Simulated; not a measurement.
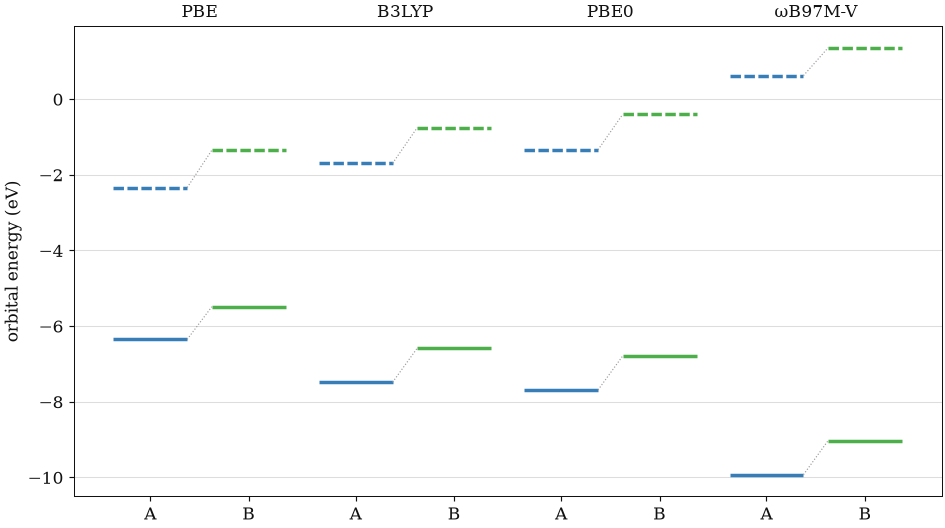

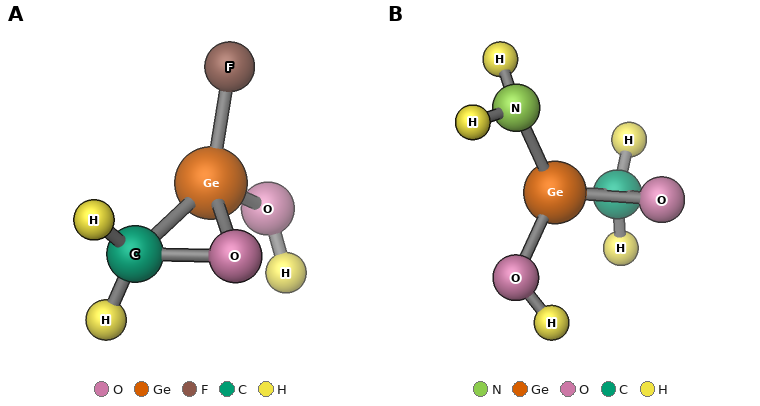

One change: A, CH₃FGeO₂ (SMILES [OH][Ge@@]1([F])[CH2][O]1), becomes B, CH₅GeNO₂ (SMILES [NH2][Ge@@]1([OH])[CH2][O]1). F on Ge is replaced by NH₂. HOMO (solid) and LUMO (dashed) computed in def2-TZVPP at PBE0-D4/def2-TZVP geometries, both minima by their frequencies, gas phase. Empty levels above zero depend strongly on the basis.

### What does the change do to HOMO and LUMO?

PBE: the HOMO rises by 0.86 eV, the LUMO rises by 0.99 eV, and the separation goes from 4.01 to 4.14 eV. B3LYP: the HOMO rises by 0.90 eV, the LUMO rises by 0.94 eV, and the separation goes from 5.79 to 5.83 eV. PBE0: the HOMO rises by 0.90 eV, the LUMO rises by 0.94 eV, and the separation goes from 6.35 to 6.39 eV. ωB97M-V: the HOMO rises by 0.90 eV, the LUMO rises by 0.74 eV, and the separation goes from 10.55 to 10.39 eV.

### Do the functionals agree on the effect?

They agree on the direction for both levels; the HOMO shift lies between 0.86 and 0.90 eV and the LUMO shift between 0.74 and 0.99 eV, while the separations themselves differ by up to 6.5 eV between functionals.
